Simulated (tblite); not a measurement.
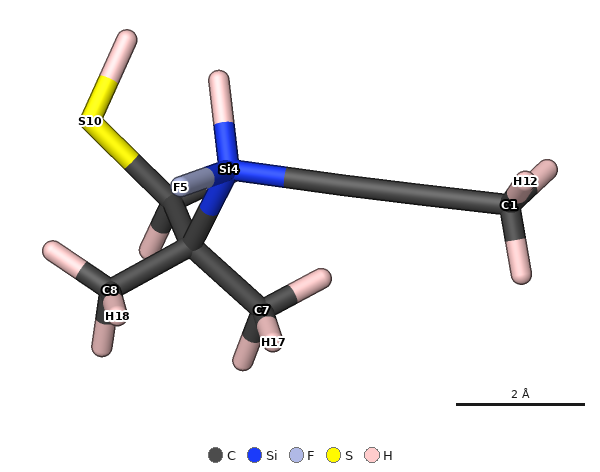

Fig. 1: The structure as given in the input (stick view, seen at a tilt; atoms are numbered from 1 in the order of the input). Bond lengths as drawn: C–C 1.19 to 1.53 Å, C–H 1.09 to 1.13 Å, C–S 1.82 Å, C–Si 1.82 to 1.86 Å, F–Si 1.72 Å, H–S 1.43 Å and H–Si 1.47 Å.

# Run report: C7H13FSSi, geometry relaxation (part 1 of 4)

- system: C7H13FSSi
- method: GFN2-xTB geometry optimisation, gas phase (tblite 0.8.0)

It belongs to a series of runs on one base structure; here: H on Si replaced by propynyl.

The input
```
{"job": {"kind": "relax", "xc": "GFN2-xTB", "basis": "xTB"}, "charge": 0, "multiplicity": 1}
C      4.194100    -0.213500    -0.654300
C      2.856000    -0.030900    -0.044300
C      1.796700     0.105900     0.480500
Si     0.170600     0.357200     1.262700
F      0.161000    -0.610700     2.682200
C     -1.171000    -0.154600     0.084300
C     -0.477500    -0.907800    -1.053800
C     -2.207700    -1.026400     0.737200
C     -1.902600     1.044000    -0.485000
S     -2.699500     2.023900     0.822100
H      4.474500     0.641400    -1.273700
H      4.947000    -0.328700     0.148600
H      4.127500    -1.146000    -1.244900
H      0.098800     1.782800     1.611100
H     -1.226000    -1.296900    -1.788100
H      0.269900    -0.274700    -1.549000
H      0.021800    -1.780700    -0.605900
H     -1.707700    -1.851900     1.301100
H     -2.942800    -0.463400     1.330200
H     -2.795400    -1.522600    -0.079900
H     -2.699300     0.688900    -1.195500
H     -1.179200     1.658200    -1.024800
H     -2.114100     3.333600     0.822200
```

The first line tells a small driver script what to run in tblite; the rest is the geometry in Å.

Hardware: 1 CPU thread, shared host.

Launched with:
```bash
OMP_NUM_THREADS=1 python <driver script> task.json out
```

The program's output
```
step      E/eV     max force
  0    -851.64527    2.851
  1    -851.85943    4.449
  2    -851.98030    2.340
  3    -852.07554    0.618
  4    -852.10872    0.524
  5    -852.16659    0.511
  6    -852.18509    0.301
  7    -852.20326    0.222
  8    -852.21439    0.302
  9    -852.22697    0.356
 10    -852.23565    0.283
 11    -852.24266    0.170
 12    -852.24799    0.138
 13    -852.25205    0.158
 14    -852.25483    0.140
 15    -852.25719    0.099
 16    -852.25965    0.111
 17    -852.26225    0.125
 18    -852.26486    0.129
 19    -852.26758    0.134
 20    -852.27060    0.125
 21    -852.27374    0.117
 22    -852.27643    0.116
 23    -852.27841    0.085
 24    -852.27998    0.088
 25    -852.28145    0.113
 26    -852.28292    0.105
 27    -852.28430    0.070
 28    -852.28545    0.063
 29    -852.28633    0.058
 30    -852.28700    0.063
 31    -852.28759    0.053
 32    -852.28825    0.060
 33    -852.28910    0.075
 34    -852.29015    0.085
 35    -852.29122    0.089
 36    -852.29211    0.066
 37    -852.29283    0.072
 38    -852.29361    0.069
 39    -852.29459    0.098
 40    -852.29572    0.117
 41    -852.29684    0.106
 42    -852.29784    0.075
 43    -852.29867    0.063
 44    -852.29938    0.058
 45    -852.29996    0.059
 46    -852.30036    0.080
 47    -852.30080    0.040
 48    -852.30123    0.032
 49    -852.30176    0.036
 50    -852.30217    0.052
 51    -852.30270    0.054
 52    -852.30317    0.041
 53    -852.30360    0.040
 54    -852.30393    0.037
 55    -852.30422    0.038
 56    -852.30449    0.035
 57    -852.30480    0.038
 58    -852.30510    0.036
 59    -852.30539    0.033
 60    -852.30566    0.034
 61    -852.30597    0.036
 62    -852.30637    0.054
 63    -852.30686    0.057
 64    -852.30742    0.063
 65    -852.30803    0.100
 66    -852.30859    0.057
 67    -852.30929    0.086
 68    -852.31005    0.071
 69    -852.31114    0.048
 70    -852.31172    0.059
 71    -852.31225    0.061
 72    -852.31255    0.058
 73    -852.31298    0.045
 74    -852.31354    0.037
 75    -852.31397    0.041
 76    -852.31442    0.039
 77    -852.31485    0.043
 78    -852.31529    0.048
 79    -852.31568    0.040
 80    -852.31596    0.034
 81    -852.31622    0.034
 82    -852.31660    0.056
 83    -852.31708    0.063
 84    -852.31763    0.073
 85    -852.31823    0.066
 86    -852.31915    0.063
 87    -852.31959    0.064
 88    -852.32037    0.054
 89    -852.32083    0.053
 90    -852.32129    0.052
 91    -852.32176    0.046
 92    -852.32235    0.056
 93    -852.32291    0.076
 94    -852.32338    0.095
 95    -852.32405    0.054
 96    -852.32489    0.046
 97    -852.32533    0.047
 98    -852.32629    0.066
 99    -852.32722    0.094
100    -852.32832    0.079
101    -852.32915    0.055
102    -852.32952    0.051
103    -852.32962    0.065
104    -852.32988    0.036
105    -852.33027    0.065
106    -852.33071    0.218
107    -852.33123    0.090
108    -852.33165    0.078
109    -852.33210    0.058
110    -852.33241    0.059
111    -852.33330    0.067
112    -852.33385    0.060
113    -852.33465    0.055
114    -852.33541    0.063
115    -852.33638    0.063
116    -852.33727    0.066
117    -852.33796    0.042
118    -852.33838    0.069
119    -852.33880    0.044
120    -852.33921    0.036
121    -852.33976    0.046
122    -852.34018    0.051
123    -852.34102    0.051
124    -852.34206    0.059
125    -852.34376    0.074
126    -852.34565    0.100
127    -852.34749    0.090
128    -852.34947    0.091
129    -852.35200    0.100
130    -852.35487    0.128
131    -852.35765    0.175
132    -852.35982    0.183
133    -852.36313    0.092
134    -852.36538    0.122
135    -852.36824    0.125
136    -852.37060    0.184
137    -852.37300    0.114
138    -852.37516    0.185
139    -852.37783    0.147
140    -852.37996    0.109
141    -852.38204    0.104
142    -852.38368    0.096
143    -852.38490    0.081
144    -852.38570    0.075
145    -852.38648    0.069
146    -852.38767    0.083
147    -852.38947    0.111
148    -852.39170    0.210
149    -852.39412    0.107
150    -852.39667    0.118
151    -852.39818    0.124
152    -852.39952    0.091
153    -852.40098    0.088
154    -852.40208    0.083
155    -852.40315    0.082
156    -852.40437    0.074
157    -852.40549    0.095
158    -852.40700    0.113
159    -852.40896    0.097
160    -852.41084    0.119
161    -852.41282    0.140
162    -852.41449    0.184
163    -852.41659    0.206
164    -852.41832    0.127
165    -852.42002    0.099
166    -852.42125    0.076
167    -852.42276    0.073
168    -852.42377    0.063
169    -852.42458    0.060
170    -852.42531    0.061
171    -852.42615    0.066
172    -852.42672    0.053
173    -852.42728    0.076
174    -852.42772    0.050
175    -852.42806    0.050
176    -852.42839    0.040
177    -852.42874    0.048
178    -852.42908    0.058
179    -852.42943    0.048
180    -852.42978    0.036
181    -852.43006    0.033
182    -852.43030    0.032
183    -852.43054    0.035
184    -852.43083    0.040
185    -852.43112    0.029
186    -852.43139    0.040
187    -852.43163    0.036
188    -852.43187    0.028
189    -852.43208    0.028
190    -852.43233    0.039
191    -852.43258    0.044
192    -852.43289    0.047
193    -852.43328    0.060
194    -852.43368    0.055
195    -852.43404    0.048
196    -852.43437    0.045
197    -852.43475    0.039
198    -852.43520    0.037
199    -852.43557    0.036
200    -852.43579    0.038
201    -852.43596    0.031
202    -852.43615    0.036
203    -852.43637    0.034
204    -852.43656    0.031
205    -852.43670    0.025
206    -852.43684    0.027
207    -852.43703    0.032
208    -852.43730    0.031
209    -852.43760    0.037
210    -852.43785    0.037
211    -852.43807    0.031
212    -852.43828    0.033
213    -852.43848    0.031
214    -852.43868    0.031
215    -852.43887    0.028
216    -852.43909    0.034
217    -852.43935    0.038
218    -852.43965    0.036
219    -852.43996    0.027
220    -852.44020    0.026
221    -852.44036    0.028
222    -852.44048    0.029
223    -852.44057    0.023
224    -852.44064    0.017
225    -852.44069    0.012
226    -852.44071    0.010
```

Trajectory as extended XYZ (Å, eV, eV/Å), 35 of the 227 frames kept, from step=0 to step=226
```
23
Properties=species:S:1:pos:R:3:forces:R:3 step=0 energy=-851.64527
C     4.1941   -0.2135   -0.6543   -0.8350  -0.3920   0.6180
C     2.8560   -0.0309   -0.0443    2.6440  -0.1090  -1.0610
C     1.7967    0.1059    0.4805   -0.9020   0.0630   0.5540
Si    0.1706    0.3572    1.2627    0.5450   0.0320   2.4850
F     0.1610   -0.6107    2.6822   -0.0700   1.1360  -1.6220
C    -1.1710   -0.1546    0.0843   -0.3860  -0.0340  -0.4470
C    -0.4775   -0.9078   -1.0538   -0.4780  -0.6700  -0.2760
C    -2.2077   -1.0264    0.7372   -0.6150  -1.6900  -0.4090
C    -1.9026    1.0440   -0.4850    0.1140   0.1470  -0.9870
S    -2.6995    2.0239    0.8221   -0.0690   1.3210   0.3620
H     4.4745    0.6414   -1.2737   -0.1880  -0.2130   0.0400
H     4.9470   -0.3287    0.1486   -0.4130  -0.0030  -0.4090
H     4.1275   -1.1460   -1.2449    0.3030   0.5230   0.1460
H     0.0988    1.7828    1.6111    0.0020  -0.2940   0.2540
H    -1.2260   -1.2969   -1.7881    0.6040   0.4120   0.3910
H     0.2699   -0.2747   -1.5490   -0.3460  -0.3260   0.0210
H     0.0218   -1.7807   -0.6059   -0.0420   0.2620  -0.3860
H    -1.7077   -1.8519    1.3011   -0.6720   0.7440  -0.1210
H    -2.9428   -0.4634    1.3302    0.5980  -0.3040   0.1020
H    -2.7954   -1.5226   -0.0799    0.2600   0.2400   0.6120
H    -2.6993    0.6889   -1.1955    0.5420   0.4790   0.6060
H    -1.1792    1.6582   -1.0248   -0.2850   0.2090  -0.0730
H    -2.1141    3.3336    0.8222   -0.3150  -1.5320  -0.4010
23
Properties=species:S:1:pos:R:3:forces:R:3 step=7 energy=-852.20326
C     4.1835   -0.2276   -0.6443    0.1280   0.0070  -0.0530
C     2.9010   -0.0137   -0.0298    0.0490  -0.1110  -0.0400
C     1.8296    0.1050    0.5039   -0.0320   0.0920   0.0850
Si    0.2055    0.3938    1.3060   -0.1020   0.0370   0.0220
F     0.1446   -0.5429    2.6161   -0.0340   0.0230   0.0860
C    -1.1699   -0.1530    0.0894   -0.0520  -0.0870  -0.1160
C    -0.4981   -0.9252   -1.0499    0.0730   0.0110  -0.1570
C    -2.2240   -1.0738    0.7097    0.0010   0.0660   0.1550
C    -1.8792    1.0762   -0.4855   -0.0810  -0.1110  -0.0630
S    -2.7522    2.0482    0.8176    0.0500   0.0170  -0.0820
H     4.4455    0.6196   -1.2749    0.0230   0.0600  -0.0120
H     4.9332   -0.3412    0.1354    0.1100  -0.0040   0.0060
H     4.1693   -1.1270   -1.2575   -0.0310  -0.0470  -0.0040
H     0.0997    1.7854    1.6989   -0.0010   0.0440   0.2090
H    -1.2147   -1.2721   -1.7908   -0.1500  -0.0110   0.0190
H     0.2328   -0.3076   -1.5614    0.0830   0.0950  -0.0790
H     0.0287   -1.7894   -0.6495   -0.0680  -0.0200  -0.0230
H    -1.7672   -1.8425    1.3245    0.0950  -0.1320  -0.0700
H    -2.8834   -0.5072    1.3607   -0.1130   0.0670   0.0260
H    -2.8262   -1.5544   -0.0671    0.0800   0.1030   0.1120
H    -2.6777    0.7572   -1.1537   -0.0630  -0.0450  -0.1420
H    -1.1994    1.7202   -1.0454   -0.0530   0.0300   0.2140
H    -2.0861    3.1990    0.7305    0.0880  -0.0840  -0.0930
23
Properties=species:S:1:pos:R:3:forces:R:3 step=13 energy=-852.25205
C     4.1955   -0.2316   -0.6451   -0.0100  -0.0350   0.0240
C     2.9082   -0.0342   -0.0207   -0.0100   0.0460   0.0530
C     1.8466    0.1355    0.5255    0.0710   0.0150  -0.0550
Si    0.2039    0.4155    1.3085   -0.0600  -0.0080   0.0530
F     0.1252   -0.5153    2.6256   -0.0160  -0.0100   0.0120
C    -1.1687   -0.1573    0.0830   -0.0700   0.0500  -0.0790
C    -0.5046   -0.9210   -1.0735   -0.0530  -0.0190   0.0140
C    -2.2145   -1.0710    0.7322   -0.0060  -0.0650  -0.0370
C    -1.9011    1.0569   -0.4972   -0.0110   0.0460  -0.0110
S    -2.7647    2.0442    0.7948   -0.0630  -0.0550  -0.0240
H     4.4454    0.6229   -1.2727   -0.0180   0.0210   0.0020
H     4.9614   -0.3441    0.1215    0.0110   0.0020   0.0010
H     4.1788   -1.1297   -1.2614   -0.0090  -0.0150  -0.0100
H     0.0970    1.7851    1.7912   -0.0180  -0.0470   0.0320
H    -1.2475   -1.2639   -1.7953    0.0100   0.0680   0.0170
H     0.2300   -0.3025   -1.5882   -0.0860  -0.0110  -0.0060
H     0.0122   -1.7953   -0.6816   -0.0120   0.0010  -0.0310
H    -1.7546   -1.8666    1.3146    0.0470   0.0670   0.0050
H    -2.8812   -0.5050    1.3821    0.1140  -0.0090   0.0540
H    -2.8285   -1.5393   -0.0397    0.0030   0.0400   0.0020
H    -2.6878    0.7551   -1.1969    0.1430  -0.0550   0.0400
H    -1.2160    1.7403   -0.9968   -0.0130  -0.0930  -0.0620
H    -2.0399    3.1481    0.6729    0.0570   0.0670   0.0050
23
Properties=species:S:1:pos:R:3:forces:R:3 step=20 energy=-852.27060
C     4.1984   -0.2345   -0.6372   -0.0820   0.0130   0.0530
C     2.9173   -0.0257    0.0048   -0.0460   0.0040   0.0020
C     1.8455    0.1635    0.5268    0.0720  -0.0450  -0.0110
Si    0.1950    0.4106    1.3177    0.1070   0.0330   0.0560
F     0.1061   -0.5205    2.6367    0.0130  -0.0350  -0.0590
C    -1.1675   -0.1551    0.0806    0.0290   0.0750  -0.0120
C    -0.5252   -0.9156   -1.0877   -0.0320   0.0130   0.0240
C    -2.2002   -1.0685    0.7417    0.0430  -0.0250   0.0170
C    -1.8977    1.0517   -0.5072    0.0090   0.0060  -0.0800
S    -2.7811    2.0570    0.7534   -0.0340  -0.0690  -0.0870
H     4.4336    0.6249   -1.2663    0.0150  -0.0310   0.0110
H     4.9798   -0.3486    0.1158   -0.0510   0.0050  -0.0350
H     4.1691   -1.1324   -1.2582   -0.0230   0.0660   0.0590
H     0.0785    1.7608    1.8518   -0.0310  -0.0290  -0.0290
H    -1.2868   -1.2357   -1.8012    0.0390   0.0010   0.0360
H     0.1961   -0.2899   -1.6109   -0.0020  -0.0460   0.0010
H    -0.0107   -1.7974   -0.7097   -0.0030   0.0210  -0.0830
H    -1.7096   -1.8607    1.3018   -0.0390  -0.0530  -0.0290
H    -2.8274   -0.5052    1.4306    0.0080  -0.0200   0.0070
H    -2.8379   -1.5189   -0.0226    0.0000   0.0230   0.1120
H    -2.6558    0.7139   -1.2178   -0.0530   0.0370   0.0400
H    -1.2112    1.7182   -1.0250    0.0120   0.0030  -0.0110
H    -2.0129    3.1351    0.6650    0.0480   0.0550   0.0180
23
Properties=species:S:1:pos:R:3:forces:R:3 step=27 energy=-852.28430
C     4.1913   -0.2281   -0.6265   -0.0390   0.0070   0.0180
C     2.9180   -0.0131    0.0216   -0.0190   0.0190  -0.0020
C     1.8479    0.1697    0.5464   -0.0040   0.0050   0.0230
Si    0.1969    0.4101    1.3302    0.0490   0.0100  -0.0060
F     0.1041   -0.5575    2.6224    0.0220  -0.0100  -0.0390
C    -1.1576   -0.1441    0.0793    0.0290  -0.0470   0.0190
C    -0.5380   -0.9076   -1.0976    0.0170  -0.0210  -0.0370
C    -2.1724   -1.0619    0.7643   -0.0460  -0.0090   0.0020
C    -1.8908    1.0507   -0.5329    0.0070  -0.0470   0.0060
S    -2.8016    2.0789    0.6789   -0.0380   0.0420   0.0260
H     4.4300    0.6263   -1.2606    0.0090  -0.0270   0.0060
H     4.9775   -0.3485    0.1187   -0.0240   0.0010  -0.0080
H     4.1415   -1.1275   -1.2410    0.0240   0.0240   0.0050
H     0.0467    1.7449    1.8913   -0.0080  -0.0130  -0.0180
H    -1.3177   -1.2114   -1.7949   -0.0210  -0.0300  -0.0320
H     0.1767   -0.2907   -1.6370    0.0400   0.0300  -0.0020
H    -0.0229   -1.8023   -0.7580    0.0100   0.0020   0.0610
H    -1.6777   -1.8808    1.2816    0.0220   0.0240  -0.0150
H    -2.7675   -0.5109    1.4884    0.0200   0.0300   0.0600
H    -2.8523   -1.4897    0.0288   -0.0440   0.0000  -0.0440
H    -2.6526    0.6931   -1.2282   -0.0230   0.0110  -0.0350
H    -1.2020    1.7013   -1.0685   -0.0250   0.0110   0.0010
H    -1.9821    3.1259    0.6762    0.0420  -0.0110   0.0100
23
Properties=species:S:1:pos:R:3:forces:R:3 step=33 energy=-852.28910
C     4.1841   -0.2242   -0.6222    0.0520   0.0020  -0.0280
C     2.9131   -0.0030    0.0209    0.0140  -0.0070  -0.0090
C     1.8510    0.1736    0.5609   -0.0450   0.0350  -0.0160
Si    0.1964    0.4094    1.3277   -0.0440  -0.0150  -0.0260
F     0.1177   -0.5796    2.6032   -0.0030  -0.0040   0.0070
C    -1.1596   -0.1460    0.0742   -0.0050   0.0060   0.0310
C    -0.5369   -0.9106   -1.1027    0.0010   0.0130   0.0300
C    -2.1734   -1.0595    0.7686    0.0160   0.0280   0.0090
C    -1.8975    1.0459   -0.5381    0.0070   0.0200  -0.0090
S    -2.8107    2.0942    0.6577    0.0290   0.0410   0.0260
H     4.4339    0.6229   -1.2591    0.0010   0.0410  -0.0130
H     4.9656   -0.3466    0.1249    0.0300  -0.0030   0.0430
H     4.1389   -1.1224   -1.2357   -0.0110  -0.0430  -0.0180
H     0.0329    1.7407    1.8905   -0.0090  -0.0030   0.0090
H    -1.3161   -1.2184   -1.8004    0.0230  -0.0220  -0.0100
H     0.1809   -0.2919   -1.6388   -0.0130  -0.0040   0.0090
H    -0.0198   -1.8006   -0.7523   -0.0050   0.0010   0.0200
H    -1.6692   -1.8829    1.2684   -0.0110  -0.0280  -0.0240
H    -2.7385   -0.5069    1.5177   -0.0010  -0.0090  -0.0250
H    -2.8723   -1.4728    0.0406   -0.0180   0.0220   0.0290
H    -2.6586    0.6931   -1.2362   -0.0320  -0.0330  -0.0100
H    -1.2124    1.6968   -1.0751    0.0360   0.0330  -0.0370
H    -1.9541    3.1156    0.6885   -0.0100  -0.0730   0.0120
```

Time and hardware: the GFN2-xTB geometry optimisation behind this (23 atoms in its input) needed 4.6 s on one thread of Arm Neoverse N1, with a peak memory of 0.18 GiB. The machine was shared with other jobs, which can slow a run.
